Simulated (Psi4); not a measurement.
**Property calculation, with input and output: CH4BFOSi**

System: CH4BFOSi, SMILES O=CB[SiH2]F.
Method: B3LYP/cc-pVTZ, RKS (Psi4 1.11).

The geometry comes from this level: PBE0-D4/def2-TZVP.

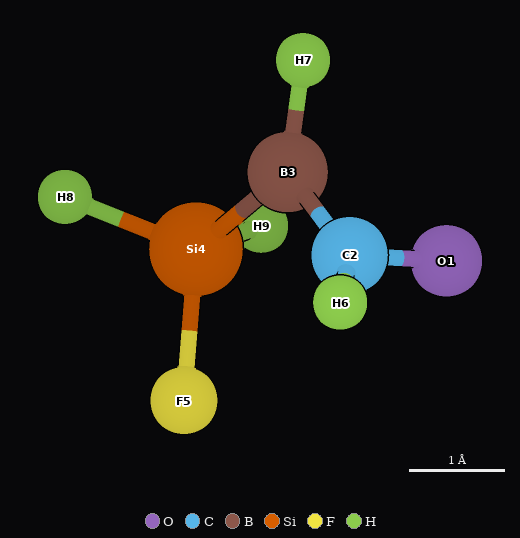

Fig. 1: The input geometry (ball-and-stick view, seen at a tilt; atoms are numbered from 1 in the order of the input). Bond lengths as drawn: B–C 1.52 Å, B–H 1.20 Å, B–Si 2.00 Å, C–H 1.10 Å, C–O 1.23 Å, F–Si 1.61 Å and H–Si 1.49 Å.

**Input (input.dat)**
```
memory 1600 mb

molecule system {
  0 1
  O     -0.789500     0.780400     1.703800
  C     -0.128300     1.442100     0.910400
  B      0.628100     0.188700     0.495800
  Si    -0.077200    -1.007600    -0.945000
  F     -1.360800    -0.349200    -1.659700
  H     -0.262400     2.525000     0.778500
  H      1.608700    -0.084900     1.121700
  H      0.964000    -1.202600    -1.991900
  H     -0.494200    -2.338100    -0.430900
  symmetry c1
}

set {
  reference rks
  puream true
  scf_type df
  dft_radial_points 99
  dft_spherical_points 590
  d_convergence 1e-10
  e_convergence 1e-10
}

result, w = energy('b3lyp/cc-pVTZ', return_wfn=True)
oeprop(w, 'DIPOLE', 'QUADRUPOLE', 'MULLIKEN_CHARGES', 'LOWDIN_CHARGES', title='B3LYP')
```

Machine: 1 thread of AMD EPYC (Zen 3), 176 GiB of memory available, shared host.

Command:
```bash
psi4 -n 1 input.dat output.dat
```

**What the program printed**
```
Psi4 1.11 release

   => Loading Basis Set <=

    Name: CC-PVTZ
    Role: ORBITAL
    Keyword: BASIS

         ---------------------------------------------------------
                                   SCF
                              RKS Reference
                        1 Threads,   1525 MiB Core
         ---------------------------------------------------------

  ==> Geometry <==

    Molecular point group: c1
    Full point group: C1

    Geometry (in Angstrom), charge = 0, multiplicity = 1:

       Center              X                  Y                   Z               Mass
    ------------   -----------------  -----------------  -----------------  -----------------
         O           -0.418042834792     0.825593646204     1.868904379883    15.994914619570
         C            0.243157165208     1.487293646204     1.075504379883    12.000000000000
         B            0.999557165208     0.233893646204     0.660904379883    11.009305360000
         SI           0.294257165208    -0.962406353796    -0.779895620117    27.976926534650
         F           -0.989342834792    -0.304006353796    -1.494595620117    18.998403162730
         H            0.109057165208     2.570193646204     0.943604379883     1.007825032230
         H            1.980157165208    -0.039706353796     1.286804379883     1.007825032230
         H            1.335457165208    -1.157406353796    -1.826795620117     1.007825032230
         H           -0.122742834792    -2.292906353796    -0.265795620117     1.007825032230

  Running in c1 symmetry.

  Rotational constants: A =      0.26599  B =      0.07895  C =      0.06915 [cm^-1]
  Rotational constants: A =   7974.16956  B =   2366.78072  C =   2073.20808 [MHz]
  Nuclear repulsion =  199.769579492095943

  Charge       = 0
  Multiplicity = 1
  Electrons    = 46
  Nalpha       = 23
  Nbeta        = 23

  ==> Algorithm <==

  SCF Algorithm Type is DF.
  DIIS enabled.
  MOM disabled.
  Fractional occupation disabled.
  Guess Type is SAD.
  Energy threshold   = 1.00e-10
  Density threshold  = 1.00e-10
  Integral threshold = 1.00e-12

  ==> Primary Basis <==

  Basis Set: CC-PVTZ
    Blend: CC-PVTZ
    Number of shells: 76
    Number of basis functions: 210
    Number of Cartesian functions: 239
    Spherical Harmonics?: true
    Max angular momentum: 3

  ==> DFT Potential <==

   => LibXC <=

    Version 7.1.2

   => Composite Functional: B3LYP <=

    B3LYP Hyb-GGA Exchange-Correlation Functional

    Deriv               =              1
    GGA                 =           TRUE
    Meta                =          FALSE

    Exchange Hybrid     =           TRUE
    MP2 Hybrid          =          FALSE

   => Exchange Functionals <=

    0.0800   Slater exchange
    0.7200         Becke 88

   => Exact (HF) Exchange <=

    0.2000               HF

   => Correlation Functionals <=

    0.1900   Vosko, Wilk & Nusair (VWN5_RPA)
    0.8100   Lee, Yang & Parr

   => LibXC Density Thresholds  <==

    XC_HYB_GGA_XC_B3LYP:  1.00E-15

   => Molecular Quadrature <=

    Radial Scheme          =       TREUTLER
    Pruning Scheme         =           NONE
    Nuclear Scheme         =       TREUTLER

    Blocking Scheme        =         OCTREE
    BS radius alpha        =              1
    Pruning alpha          =              1
    Radial Points          =             99
    Spherical Points       =            590
    Total Points           =         499273
    Total Blocks           =           3572
    Max Points             =            256
    Max Functions          =            207
    Weights Tolerance      =       1.00E-15

   => Loading Basis Set <=

    Name: (CC-PVTZ AUX)
    Role: JKFIT
    Keyword: DF_BASIS_SCF

  ==> Integral Setup <==

  DFHelper Memory: AOs need 0.185 GiB; user supplied 0.185 GiB.
  SCF_SUBTYPE=INCORE selected. In-core MEM_DF algorithm will be used.
  Using in-core AOs.

  ==> MemDFJK: Density-Fitted J/K Matrices <==

    J tasked:                   Yes
    K tasked:                   Yes
    wK tasked:                   No
    Memory [MiB]:               189
    Algorithm:                 Core
    Schwarz Cutoff:           1E-12
    Mask sparsity (%):       5.4059
    Fitting Condition:        1E-10

   => Auxiliary Basis Set <=

  Basis Set: (CC-PVTZ AUX)
    Blend: CC-PVTZ-JKFIT
    Number of shells: 177
    Number of basis functions: 557
    Number of Cartesian functions: 669
    Spherical Harmonics?: true
    Max angular momentum: 4

  Cached 33.3% of DFT collocation blocks in 0.708 [GiB].

  Minimum eigenvalue in the overlap matrix is 7.8526378582E-04.
  Reciprocal condition number of the overlap matrix is 1.2478653941E-04.
    Using symmetric orthogonalization.

  ==> Pre-Iterations <==

  SCF Guess: Superposition of Atomic Densities via on-the-fly atomic UHF (no occupation information).

   -------------------------
    Irrep   Nso     Nmo
   -------------------------
     A        210     210
   -------------------------
    Total     210     210
   -------------------------

  ==> Iterations <==

                           Total Energy        Delta E     RMS |[F,P]|

   @DF-RKS iter SAD:  -529.32590893453289   -5.29326e+02   0.00000e+00
   @DF-RKS iter   1:  -529.86096393195157   -5.35055e-01   3.23092e-03 ADIIS/DIIS
   @DF-RKS iter   2:  -529.74205197578806    1.18912e-01   4.34182e-03 ADIIS/DIIS
   @DF-RKS iter   3:  -530.01977683516884   -2.77725e-01   1.35173e-03 ADIIS/DIIS
   @DF-RKS iter   4:  -530.05056842537670   -3.07916e-02   4.03852e-04 ADIIS/DIIS
   @DF-RKS iter   5:  -530.05284991039480   -2.28149e-03   1.35485e-04 ADIIS/DIIS
   @DF-RKS iter   6:  -530.05310226965901   -2.52359e-04   2.99554e-05 DIIS
   @DF-RKS iter   7:  -530.05312152074566   -1.92511e-05   5.19737e-06 DIIS
   @DF-RKS iter   8:  -530.05312201615629   -4.95411e-07   1.71748e-06 DIIS
   @DF-RKS iter   9:  -530.05312208859482   -7.24385e-08   3.59526e-07 DIIS
   @DF-RKS iter  10:  -530.05312209201315   -3.41834e-09   6.63384e-08 DIIS
   @DF-RKS iter  11:  -530.05312209215140   -1.38243e-10   1.99419e-08 DIIS
   @DF-RKS iter  12:  -530.05312209216356   -1.21645e-11   5.26817e-09 DIIS
   @DF-RKS iter  13:  -530.05312209216368   -1.13687e-13   1.25895e-09 DIIS
   @DF-RKS iter  14:  -530.05312209216288    7.95808e-13   2.40867e-10 DIIS
   @DF-RKS iter  15:  -530.05312209216356   -6.82121e-13   1.35298e-10 DIIS
   @DF-RKS iter  16:  -530.05312209216345    1.13687e-13   2.52305e-11 DIIS
  Energy and wave function converged.

  ==> Post-Iterations <==

   Electrons on quadrature grid:
      Ntotal   =   46.0000000732 ; deviation = 7.318e-08

    Orbital Energies [Eh]
    ---------------------

    Doubly Occupied:

       1A    -66.159423     2A    -24.665784     3A    -19.189468
       4A    -10.286921     5A     -6.770132     6A     -5.302185
       7A     -3.662795     8A     -3.659814     9A     -3.659076
      10A     -1.180754    11A     -1.106068    12A     -0.646596
      13A     -0.583434    14A     -0.546040    15A     -0.483942
      16A     -0.458844    17A     -0.449170    18A     -0.443585
      19A     -0.432041    20A     -0.392975    21A     -0.343011
      22A     -0.304572    23A     -0.291298

    Virtual:

      24A     -0.077506    25A     -0.056572    26A     -0.000223
      27A      0.052371    28A      0.062256    29A      0.075213
      30A      0.104078    31A      0.122653    32A      0.143042
      33A      0.154326    34A      0.181856    35A      0.189454
      36A      0.190327    37A      0.217130    38A      0.244148
      39A      0.253594    40A      0.274700    41A      0.285205
      42A      0.315793    43A      0.325322    44A      0.326213
      45A      0.359340    46A      0.382686    47A      0.413009
      48A      0.414160    49A      0.452162    50A      0.487162
      51A      0.511136    52A      0.524952    53A      0.534496
      54A      0.558418    55A      0.591607    56A      0.611910
      57A      0.646455    58A      0.658077    59A      0.687863
      60A      0.717022    61A      0.723460    62A      0.745396
      63A      0.773422    64A      0.812591    65A      0.823059
      66A      0.851733    67A      0.885866    68A      0.896672
      69A      0.921600    70A      0.937544    71A      0.952025
      72A      0.965002    73A      0.980006    74A      1.017970
      75A      1.040853    76A      1.049287    77A      1.070405
      78A      1.115506    79A      1.125606    80A      1.134601
      81A      1.170532    82A      1.194780    83A      1.222524
      84A      1.259818    85A      1.280781    86A      1.308635
      87A      1.326375    88A      1.347826    89A      1.368656
      90A      1.389123    91A      1.413024    92A      1.417066
      93A      1.443127    94A      1.487490    95A      1.536714
      96A      1.557979    97A      1.575517    98A      1.619385
      99A      1.716365   100A      1.744413   101A      1.816512
     102A      1.845429   103A      1.878739   104A      1.908973
     105A      1.947876   106A      1.970294   107A      1.990655
     108A      2.027405   109A      2.031282   110A      2.060181
     111A      2.079618   112A      2.123852   113A      2.163689
     114A      2.189363   115A      2.266558   116A      2.296928
     117A      2.333850   118A      2.362756   119A      2.403479
     120A      2.417740   121A      2.443854   122A      2.469155
     123A      2.531887   124A      2.593491   125A      2.696307
     126A      2.747236   127A      2.788418   128A      2.846566
     129A      2.860888   130A      2.882089   131A      2.971010
     132A      2.993600   133A      3.052007   134A      3.092632
     135A      3.120756   136A      3.131006   137A      3.169042
     138A      3.217017   139A      3.251952   140A      3.296041
     141A      3.309973   142A      3.328949   143A      3.352484
     144A      3.445065   145A      3.465509   146A      3.523557
     147A      3.558676   148A      3.568159   149A      3.602485
     150A      3.610435   151A      3.634532   152A      3.692606
     153A      3.732767   154A      3.762908   155A      3.809185
     156A      3.857121   157A      3.897386   158A      3.918954
     159A      3.971626   160A      3.976001   161A      4.016514
     162A      4.031572   163A      4.050193   164A      4.088338
     165A      4.101522   166A      4.199230   167A      4.273475
     168A      4.293206   169A      4.430754   170A      4.443097
     171A      4.562104   172A      4.606923   173A      4.616360
     174A      4.711233   175A      4.720636   176A      4.814072
     177A      4.837256   178A      4.860699   179A      5.041451
     180A      5.061177   181A      5.185906   182A      5.205931
     183A      5.289050   184A      5.499318   185A      5.564069
     186A      5.770101   187A      6.037585   188A      6.083266
     189A      6.372666   190A      6.430332   191A      6.461581
     192A      6.762363   193A      6.872599   194A      6.878450
     195A      6.892232   196A      6.901823   197A      6.909079
     198A      6.921869   199A      6.927844   200A      6.949235
     201A      6.999236   202A      8.281841   203A      8.341785
     204A      8.384671   205A      8.600307   206A      8.644121
     207A      8.748367   208A     10.161524   209A     11.022802
     210A     12.705589

    Final Occupation by Irrep:
              A
    DOCC [    23 ]
    NA   [    23 ]
    NB   [    23 ]

  @DF-RKS Final Energy:  -530.05312209216345

   => Energetics <=

    Nuclear Repulsion Energy =            199.7695794920959429
    One-Electron Energy =               -1128.1323036924775352
    Two-Electron Energy =                 439.4813933082830886
    DFT Exchange-Correlation Energy =     -41.1717912000650159
    Empirical Dispersion Energy =           0.0000000000000000
    VV10 Nonlocal Energy =                  0.0000000000000000
    Total Energy =                       -530.0531220921634485

Computation Completed

Properties will be evaluated at   0.000000,   0.000000,   0.000000 [a0]

Properties computed using the SCF density matrix

 Multipole Moments:

 ------------------------------------------------------------------------------------
     Multipole            Electronic (a.u.)      Nuclear  (a.u.)        Total (a.u.)
 ------------------------------------------------------------------------------------

 L = 1.  Multiply by 2.5417464519 to convert [e a0] to [Debye]
 Dipole X            :         -2.4856199            3.0799316            0.5943117
 Dipole Y            :          1.4326586           -0.8155912            0.6170674
 Dipole Z            :         -0.8488989            0.9008352            0.0519363
 Magnitude           :                                                    0.8582982

 ------------------------------------------------------------------------------------

	total time  =         62 seconds =       1.03 minutes

Properties will be evaluated at   0.000000,   0.000000,   0.000000 [a0]

Properties computed using the B3LYP density matrix

 Multipole Moments:

 ------------------------------------------------------------------------------------
     Multipole            Electronic (a.u.)      Nuclear  (a.u.)        Total (a.u.)
 ------------------------------------------------------------------------------------

 L = 1.  Multiply by 2.5417464519 to convert [e a0] to [Debye]
 Dipole X            :         -2.4856199            3.0799316            0.5943117
 Dipole Y            :          1.4326586           -0.8155912            0.6170674
 Dipole Z            :         -0.8488989            0.9008352            0.0519363
 Magnitude           :                                                    0.8582982

 L = 2.  Multiply by 1.3450342976 to convert [e a0^2] to [Debye ang]
 Quadrupole XX       :       -108.8860706           80.3534089          -28.5326617
 Quadrupole XY       :          6.7101925           -6.2230361            0.4871564
 Quadrupole XZ       :        -32.1265778           32.0004882           -0.1260897
 Quadrupole YY       :       -187.8538327          164.2762960          -23.5775367
 Quadrupole YZ       :       -150.7661829          151.4467432            0.6805603
 Quadrupole ZZ       :       -286.5748046          255.8325452          -30.7422594
 Traceless XX        :         85.5521654          -86.4673411           -0.9151758
 Traceless YY        :          6.5844033           -2.5444540            4.0399493
 Traceless ZZ        :        -92.1365686           89.0117951           -3.1247735

 ------------------------------------------------------------------------------------
  Mulliken Charges: (a.u.)
   Center  Symbol    Alpha    Beta     Spin     Total
       1     O     4.11285  4.11285  0.00000 -0.22570
       2     C     2.91024  2.91024  0.00000  0.17952
       3     B     2.56131  2.56131  0.00000 -0.12262
       4    SI     6.75951  6.75951  0.00000  0.48099
       5     F     4.65356  4.65356  0.00000 -0.30712
       6     H     0.44946  0.44946  0.00000  0.10108
       7     H     0.48677  0.48677  0.00000  0.02645
       8     H     0.53567  0.53567  0.00000 -0.07134
       9     H     0.53063  0.53063  0.00000 -0.06126

   Total alpha = 23.00000, Total beta = 23.00000, Total charge =  0.00000

  Lowdin Charges: (a.u.)
   Center  Symbol    Alpha    Beta     Spin     Total
       1     O     3.82254  3.82254  0.00000  0.35493
       2     C     3.00817  3.00817  0.00000 -0.01635
       3     B     2.70729  2.70729  0.00000 -0.41458
       4    SI     6.86580  6.86580  0.00000  0.26841
       5     F     4.45603  4.45603  0.00000  0.08794
       6     H     0.51878  0.51878  0.00000 -0.03755
       7     H     0.51231  0.51231  0.00000 -0.02461
       8     H     0.55484  0.55484  0.00000 -0.10968
       9     H     0.55425  0.55425  0.00000 -0.10850

  Total alpha = 23.00000, Total beta = 23.00000, Total charge =  0.00000

    Psi4 run time: 0:01:01.28
```

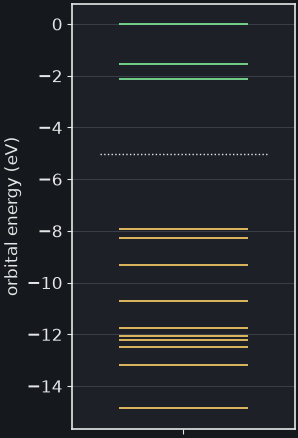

Fig. 2: Orbital energies near the frontier; the dotted line parts filled from empty levels, and levels within 0.02 eV of each other stand side by side. Highest filled −7.93 eV, lowest empty −2.11 eV, 5.82 eV apart.

**Results in brief**

```tsv
quantity	value
outcome	converged
total energy	−530.053122 hartree
basis functions	210
HOMO	−7.93 eV
LUMO	−2.11 eV
dipole moment	2.18 D
wall time	63 s
peak memory	1.2 GiB
```
